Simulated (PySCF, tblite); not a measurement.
# C₈H₂₈BO₅Si−, an ion with solvent molecules: infrared bands, interaction energy and NMR shifts, part 3 of 4

tblite 0.8.0 and PySCF 2.14.0. Atoms count from 0, parts from 1.

### Step 5. Shielding tensors: PBE0/pcSseg-1

The job: settings as JSON, then the geometry in Å.

```
{"job": {"kind": "nmr", "xc": "PBE0", "basis": "pcSseg-1"}, "charge": -1, "multiplicity": 1, "parts": [{"atoms": "0-18", "charge": -1, "multiplicity": 1}, {"atoms": "19-24", "charge": 0, "multiplicity": 1}, {"atoms": "25-30", "charge": 0, "multiplicity": 1}, {"atoms": "31-36", "charge": 0, "multiplicity": 1}, {"atoms": "37-42", "charge": 0, "multiplicity": 1}]}
C     -2.736720    -0.581090     0.828787
B     -1.182610    -1.077795     0.831395
C     -0.321947    -0.075380    -0.321297
Si    -0.246443     1.704781     0.260460
C      0.933407    -0.743963    -0.500239
C      1.983941    -0.585378     0.573811
O      1.188873    -1.467476    -1.483927
H     -2.838975     0.432149     1.221781
H     -3.198582    -0.584012    -0.159830
H     -3.346385    -1.229629     1.461025
H     -0.677991    -0.933201     1.917168
H     -1.069784    -2.231000     0.480712
H     -0.910500    -0.153428    -1.240108
H     -0.048116     1.898807     1.701801
H      0.879527     2.430202    -0.380338
H     -1.451980     2.443646    -0.142792
H      1.517368    -0.638068     1.552389
H      2.454151     0.392149     0.463952
H      2.746263    -1.357191     0.477873
C     -3.203782    -0.233540    -3.503962
O     -4.058193    -1.350528    -3.490107
H     -3.621651     0.481455    -4.214647
H     -2.190494    -0.498432    -3.822185
H     -3.151687     0.245385    -2.518726
H     -3.668462    -2.008250    -2.881877
C     -1.522465    -3.552830    -2.375319
O     -2.649655    -3.025059    -1.712639
H     -1.893004    -4.257294    -3.120526
H     -0.863833    -4.077803    -1.678486
H     -0.947233    -2.769704    -2.876303
H     -2.330555    -2.492762    -0.963721
C      3.808197    -2.034628    -3.327414
O      3.622995    -2.519378    -2.029710
H      4.735518    -2.464828    -3.711227
H      3.900724    -0.940150    -3.341662
H      2.984205    -2.318020    -3.991133
H      2.735391    -2.205395    -1.731023
C      0.717440     0.677221    -3.909276
O      0.234478    -0.632973    -3.860986
H      0.376068     1.116698    -4.848325
H      1.814896     0.705636    -3.886313
H      0.338927     1.284735    -3.077483
H      0.525891    -1.027820    -3.002659
```

With the program's defaults for keys left out, this is: GIAO PBE0/pcSseg-1 NMR shielding, non-relativistic, gas phase.

Standard output:

```text
coarse grid: 34192 points
cycle   1  E = -1010.6424749906  dE =  8.480e-01  |g| = 1.381e+00  |ddm| = 5.326e+00
cycle   2  E = -1010.2718132682  dE =  3.707e-01  |g| = 1.990e+00  |ddm| = 2.914e+00
cycle   3  E = -1011.0085553459  dE = -7.367e-01  |g| = 2.557e-01  |ddm| = 1.896e+00
cycle   4  E = -1011.0196616785  dE = -1.111e-02  |g| = 1.195e-01  |ddm| = 2.924e-01
cycle   5  E = -1011.0222326477  dE = -2.571e-03  |g| = 3.041e-02  |ddm| = 1.044e-01
cycle   6  E = -1011.0224142916  dE = -1.816e-04  |g| = 7.363e-03  |ddm| = 2.866e-02
cycle   7  E = -1011.0224248132  dE = -1.052e-05  |g| = 1.816e-03  |ddm| = 7.592e-03
cycle   8  E = -1011.0224254151  dE = -6.019e-07  |g| = 4.505e-04  |ddm| = 1.732e-03
final grid: 319256 points
cycle   9  E = -1011.1571136586  dE = -1.364e-04  |g| = 1.885e-02  |ddm| = 7.009e-02
cycle  10  E = -1011.1570245340  dE =  8.912e-05  |g| = 2.869e-02  |ddm| = 3.255e-02
cycle  11  E = -1011.1571808772  dE = -1.563e-04  |g| = 4.460e-03  |ddm| = 2.205e-02
cycle  12  E = -1011.1571847052  dE = -3.828e-06  |g| = 5.902e-04  |ddm| = 3.658e-03
cycle  13  E = -1011.1571847533  dE = -4.817e-08  |g| = 2.947e-04  |ddm| = 6.628e-04
cycle  14  E = -1011.1571847702  dE = -1.685e-08  |g| = 3.825e-05  |ddm| = 2.663e-04
cycle  15  E = -1011.1571847705  dE = -2.970e-10  |g| = 1.678e-05  |ddm| = 5.660e-05
converged SCF energy = -1011.1571847705

GIAO shielding tensors (ppm)
atom      isotropic    diamagn.    paramagn.     s11        s22        s33       span
  0 C      181.298     252.076     -70.778    173.427    182.046    188.422     14.995
  1 B      118.451     188.780     -70.329    102.034    114.092    139.228     37.194
  2 C      140.300     266.085    -125.784     91.522    146.033    183.346     91.824
  3 Si     422.449     885.076    -462.627    373.789    411.310    482.248    108.459
  4 C      -41.368     257.874    -299.242   -154.883    -74.839    105.619    260.502
  5 C      158.802     257.220     -98.418    141.050    147.092    188.265     47.215
  6 O     -126.960     407.873    -534.833   -417.662   -231.138    267.920    685.581
  7 H       31.695      34.209      -2.514     27.523     30.921     36.641      9.117
  8 H       31.933      35.564      -3.632     27.741     30.493     37.564      9.824
  9 H       31.791      31.763       0.028     27.757     28.562     39.054     11.296
 10 H       29.980      33.804      -3.824     27.015     30.615     32.310      5.295
 11 H       30.016      36.823      -6.807     28.661     29.462     31.927      3.266
 12 H       29.479      44.320     -14.841     26.363     28.809     33.265      6.902
 13 H       27.908      33.106      -5.198     25.211     25.806     32.707      7.496
 14 H       27.833      34.003      -6.170     24.512     26.456     32.531      8.019
 15 H       27.800      33.815      -6.015     24.477     26.298     32.624      8.147
 16 H       28.615      34.434      -5.820     23.806     30.530     31.508      7.703
 17 H       29.957      34.545      -4.588     26.331     29.969     33.570      7.239
 18 H       29.986      33.395      -3.410     25.342     29.720     34.895      9.553
 19 C      133.495     254.787    -121.292    106.768    113.149    180.568     73.799
 20 O      344.303     383.536     -39.233    299.127    317.426    416.357    117.230
 21 H       28.552      30.911      -2.360     24.507     27.921     33.227      8.721
 22 H       26.972      35.769      -8.798     22.597     23.763     34.554     11.957
 23 H       28.007      38.696     -10.688     24.957     25.974     33.091      8.134
 24 H       27.711      31.118      -3.407     14.220     21.747     47.168     32.948
 25 C      133.725     247.455    -113.730    105.496    115.163    180.516     75.019
 26 O      332.002     390.832     -58.830    291.369    307.500    397.138    105.769
 27 H       28.537      27.981       0.556     24.596     26.739     34.275      9.679
 28 H       28.034      32.483      -4.450     24.903     26.122     33.076      8.173
 29 H       27.535      35.286      -7.751     22.876     26.286     33.442     10.566
 30 H       28.829      37.966      -9.137     17.585     23.042     45.860     28.275
 31 C      134.614     242.788    -108.173    107.084    114.373    182.386     75.303
 32 O      336.594     398.478     -61.884    282.594    319.621    407.568    124.974
 33 H       28.404      26.570       1.834     24.461     26.389     34.363      9.902
 34 H       28.069      31.831      -3.762     24.667     26.481     33.059      8.392
 35 H       27.858      29.225      -1.367     24.003     26.912     32.658      8.655
 36 H       25.417      36.469     -11.052     11.969     18.452     45.831     33.863
 37 C      134.918     249.206    -114.288    107.577    116.115    181.062     73.485
 38 O      326.381     396.722     -70.340    271.177    313.116    394.851    123.674
 39 H       28.473      30.421      -1.948     24.867     26.071     34.481      9.614
 40 H       28.227      32.982      -4.755     24.360     26.497     33.824      9.464
 41 H       28.278      37.355      -9.077     23.746     28.419     32.667      8.921
 42 H       25.552      38.860     -13.308     15.285     17.354     44.017     28.732

== part 1 alone, relaxed ==
coarse grid: 15584 points
cycle   1  E = -548.5290501587  dE =  4.705e-01  |g| = 9.151e-01  |ddm| = 3.725e+00
cycle   2  E = -548.2004491605  dE =  3.286e-01  |g| = 1.583e+00  |ddm| = 3.274e+00
cycle   3  E = -548.7126312543  dE = -5.122e-01  |g| = 2.760e-01  |ddm| = 2.478e+00
cycle   4  E = -548.7298748120  dE = -1.724e-02  |g| = 6.947e-02  |ddm| = 3.373e-01
cycle   5  E = -548.7309344744  dE = -1.060e-03  |g| = 2.075e-02  |ddm| = 8.428e-02
cycle   6  E = -548.7310381157  dE = -1.036e-04  |g| = 5.374e-03  |ddm| = 2.336e-02
cycle   7  E = -548.7310447211  dE = -6.605e-06  |g| = 1.025e-03  |ddm| = 6.833e-03
final grid: 143640 points
cycle   8  E = -548.7820847162  dE = -2.965e-05  |g| = 1.327e-02  |ddm| = 3.561e-02
cycle   9  E = -548.7819956721  dE =  8.904e-05  |g| = 2.503e-02  |ddm| = 3.218e-02
cycle  10  E = -548.7821207133  dE = -1.250e-04  |g| = 2.617e-03  |ddm| = 2.320e-02
cycle  11  E = -548.7821222138  dE = -1.501e-06  |g| = 2.369e-04  |ddm| = 2.647e-03
cycle  12  E = -548.7821222262  dE = -1.237e-08  |g| = 1.041e-04  |ddm| = 4.320e-04
cycle  13  E = -548.7821222289  dE = -2.698e-09  |g| = 2.780e-05  |ddm| = 1.379e-04
cycle  14  E = -548.7821222291  dE = -1.819e-10  |g| = 5.585e-06  |ddm| = 3.309e-05
converged SCF energy = -548.7821222291

GIAO shielding tensors (ppm)
atom      isotropic    diamagn.    paramagn.     s11        s22        s33       span
  0 C      179.741     247.557     -67.816    171.119    182.243    185.859     14.740
  1 B      120.867     183.491     -62.624    107.670    117.512    137.419     29.749
  2 C      143.844     255.708    -111.864     99.132    140.618    191.781     92.650
  3 Si     425.349     880.590    -455.241    370.618    414.352    491.077    120.459
  4 C      -28.306     245.651    -273.957   -131.300    -54.341    100.724    232.024
  5 C      157.860     253.371     -95.510    134.450    150.454    188.677     54.227
  6 O     -245.103     399.079    -644.182   -677.395   -328.716    270.802    948.197
  7 H       31.950      32.035      -0.086     27.838     31.933     36.078      8.240
  8 H       32.214      31.714       0.500     28.594     30.346     37.703      9.109
  9 H       31.956      30.407       1.549     28.224     28.816     38.827     10.603
 10 H       30.178      31.180      -1.002     27.284     31.175     32.076      4.792
 11 H       29.930      31.013      -1.083     27.098     30.151     32.542      5.444
 12 H       30.211      34.497      -4.286     28.044     29.140     33.449      5.406
 13 H       28.072      30.491      -2.419     25.718     26.432     32.066      6.348
 14 H       27.911      30.261      -2.350     24.951     25.596     33.188      8.237
 15 H       27.846      30.533      -2.687     24.489     26.328     32.721      8.232
 16 H       28.616      31.615      -2.999     24.140     30.258     31.450      7.310
 17 H       30.164      30.699      -0.535     26.101     31.064     33.326      7.224
 18 H       30.725      29.968       0.757     27.811     28.587     35.777      7.966

== part 2 alone, relaxed ==
coarse grid: 4656 points
cycle   1  E = -115.4928253416  dE =  7.751e-02  |g| = 5.773e-01  |ddm| = 1.847e+00
cycle   2  E = -115.4434574253  dE =  4.937e-02  |g| = 7.917e-01  |ddm| = 8.379e-01
cycle   3  E = -115.5527836957  dE = -1.093e-01  |g| = 4.170e-02  |ddm| = 5.007e-01
cycle   4  E = -115.5530666854  dE = -2.830e-04  |g| = 1.661e-02  |ddm| = 3.013e-02
cycle   5  E = -115.5531283192  dE = -6.163e-05  |g| = 3.727e-03  |ddm| = 1.238e-02
cycle   6  E = -115.5531312868  dE = -2.968e-06  |g| = 2.017e-04  |ddm| = 2.294e-03
final grid: 43904 points
cycle   7  E = -115.5748060719  dE = -1.071e-05  |g| = 7.310e-03  |ddm| = 1.039e-02
cycle   8  E = -115.5747991828  dE =  6.889e-06  |g| = 9.611e-03  |ddm| = 8.280e-03
cycle   9  E = -115.5748161891  dE = -1.701e-05  |g| = 6.505e-04  |ddm| = 4.789e-03
cycle  10  E = -115.5748162731  dE = -8.400e-08  |g| = 7.663e-05  |ddm| = 4.620e-04
cycle  11  E = -115.5748162744  dE = -1.268e-09  |g| = 8.910e-06  |ddm| = 5.294e-05
cycle  12  E = -115.5748162744  dE = -1.575e-11  |g| = 1.429e-06  |ddm| = 8.243e-06
converged SCF energy = -115.5748162744

GIAO shielding tensors (ppm)
atom      isotropic    diamagn.    paramagn.     s11        s22        s33       span
  0 C      132.503     243.781    -111.278    103.450    111.718    182.340     78.890
  1 O      331.669     386.796     -55.128    284.610    310.212    400.184    115.574
  2 H       27.963      28.693      -0.729     24.809     25.917     33.164      8.355
  3 H       27.910      29.279      -1.369     23.992     26.108     33.631      9.639
  4 H       27.907      29.277      -1.370     23.978     26.108     33.635      9.657
  5 H       32.028      31.540       0.489     22.712     29.236     44.137     21.425
```

Run time: 12 min. Hardware: 1 thread of Intel Xeon Platinum 8488C, shared host; peak memory 3 GiB.

The references, computed at this level on geometries of the same kind, shield at (ppm): 1H TMS 31.72, 13C TMS 186.9, 29Si TMS 349.2, 17O H2O 336.1, 11B BF3·OEt2 100.1. Their shielding less the atom's gives the shift. The references are single molecules in the gas phase, so shifts against H2O, NH3, PH3, H3PO4 or CFCl3 are not on the usual liquid scales and can be off by tens of ppm.

```
atoms                              environment  σ (ppm)  δ (ppm)
   C4                  carbon bonded to 2 C, O    -41.4    228.3
  C19                  carbon bonded to O, 3 H    133.5     53.4
  C25                  carbon bonded to O, 3 H    133.7     53.2
  C31                  carbon bonded to O, 3 H    134.6     52.3
  C37                  carbon bonded to O, 3 H    134.9     52.0
   C2             carbon bonded to C, B, Si, H    140.3     46.6
   C5                  carbon bonded to C, 3 H    158.8     28.1
   C0                  carbon bonded to B, 3 H    181.3      5.6
  H36        hydrogen on an oxygen bonded to C    25.42     6.30
  H42        hydrogen on an oxygen bonded to C    25.55     6.16
  H22         hydrogen on a carbon bonded to O    26.97     4.75
  H29         hydrogen on a carbon bonded to O    27.53     4.18
  H24        hydrogen on an oxygen bonded to C    27.71     4.01
  H15        hydrogen on a silicon bonded to C    27.80     3.92
  H14        hydrogen on a silicon bonded to C    27.83     3.88
  H35         hydrogen on a carbon bonded to O    27.86     3.86
  H13        hydrogen on a silicon bonded to C    27.91     3.81
  H23         hydrogen on a carbon bonded to O    28.01     3.71
  H28         hydrogen on a carbon bonded to O    28.03     3.68
  H34         hydrogen on a carbon bonded to O    28.07     3.65
  H40         hydrogen on a carbon bonded to O    28.23     3.49
  H41         hydrogen on a carbon bonded to O    28.28     3.44
  H33         hydrogen on a carbon bonded to O    28.40     3.31
  H39         hydrogen on a carbon bonded to O    28.47     3.24
  H27         hydrogen on a carbon bonded to O    28.54     3.18
  H21         hydrogen on a carbon bonded to O    28.55     3.17
  H16         hydrogen on a carbon bonded to C    28.61     3.10
  H30        hydrogen on an oxygen bonded to C    28.83     2.89
  H12  hydrogen on a carbon bonded to C, B, Si    29.48     2.24
  H17         hydrogen on a carbon bonded to C    29.96     1.76
  H10        hydrogen on a boron bonded to 2 C    29.98     1.74
  H18         hydrogen on a carbon bonded to C    29.99     1.73
  H11        hydrogen on a boron bonded to 2 C    30.02     1.70
   H7         hydrogen on a carbon bonded to B    31.70     0.02
   H9         hydrogen on a carbon bonded to B    31.79    -0.07
   H8         hydrogen on a carbon bonded to B    31.93    -0.22
   B1                 boron bonded to 2 C, 2 H    118.5    -18.4
  Si3                 silicon bonded to C, 3 H    422.4    -73.3
   O6                       oxygen bonded to C   -127.0    463.0
  O38                    oxygen bonded to C, H    326.4      9.7
```

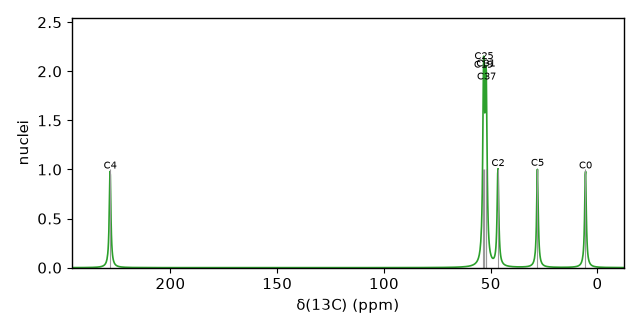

13C lines at the computed shifts, without couplings. Lines are broadened to a width of 0.89 ppm (Lorentzian).

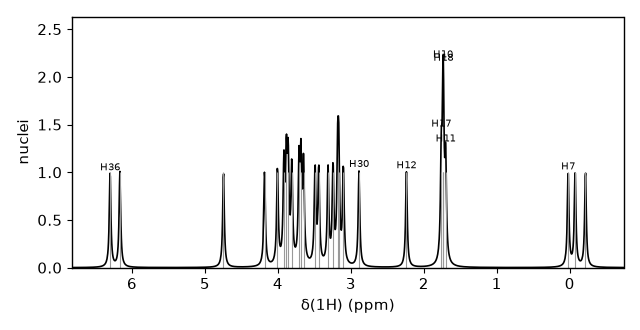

1H lines at the computed shifts, without couplings. Lines are broadened to a width of 0.03 ppm (Lorentzian).

Charges from the same density, by scheme (e):

```
atoms  Mulliken    IAO  Hirshfeld  ESP fit
   C0     -0.51  -0.53      -0.21    -0.60
   B1     -0.04  -0.27      -0.07     0.20
   C2     -0.70  -0.53      -0.18     0.10
  Si3      0.47   0.59       0.29     0.27
   C4      0.27   0.42       0.18     0.44
   C5     -0.27  -0.47      -0.12    -0.52
   O6     -0.58  -0.48      -0.17    -0.48
  C19     -0.08  -0.20      -0.06     0.29
  O20     -0.52  -0.59      -0.28    -0.71
  C25     -0.06  -0.20      -0.04     0.19
  O26     -0.52  -0.53      -0.19    -0.67
  C31     -0.04  -0.19      -0.06     0.13
  O32     -0.52  -0.59      -0.28    -0.62
  C37     -0.06  -0.18      -0.05    -0.14
  O38     -0.52  -0.57      -0.24    -0.54
```

Hirshfeld charges:

C0 -0.21; B1 -0.07; C2 -0.18; Si3 0.29; C4 0.18; C5 -0.12; O6 -0.17; H7 0.01; H8 0.01; H9 0.01; H10 -0.12; H11 -0.11; H12 0.03; H13 -0.09; H14 -0.11; H15 -0.09; H16 0.05; H17 0.05; H18 0.04; C19 -0.06; O20 -0.28; H21 0.03; H22 0.02; H23 0.02; H24 0.10; C25 -0.04; O26 -0.19; H27 0.04; H28 0.04; H29 0.03; H30 0.14; C31 -0.06; O32 -0.28; H33 0.03; H34 0.02; H35 0.03; H36 0.09; C37 -0.05; O38 -0.24; H39 0.03; H40 0.02; H41 0.03; H42 0.10

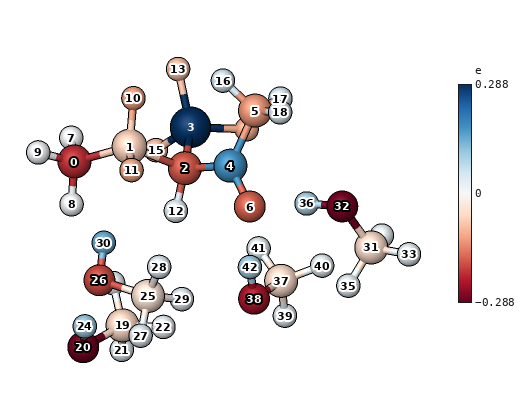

Hirshfeld charges, as colours on the atoms.

Mayer bond orders: C0–B1 0.95, B1–C2 0.64, C2–Si3 0.91, C2–C4 1.19, C4–C5 1.03, C4–O6 1.60, C19–O20 0.97, C25–O26 0.93, C31–O32 0.99, C37–O38 1.00.

Against the parts alone, each relaxed by itself:

```
atom  σ alone (ppm)  σ in the cluster  shift on binding (ppm)
  O6        -245.10           -126.96                 -118.14
  C4         -28.31            -41.37                  +13.06
 O20         331.67            344.30                  -12.63
 O38         331.67            326.38                   +5.29
 O32         331.67            336.59                   -4.93
 H36          32.03             25.42                   +6.61
 H42          32.03             25.55                   +6.48
 H24          32.03             27.71                   +4.32
 H30          32.03             28.83                   +3.20
```

[end of part 3 of 4]
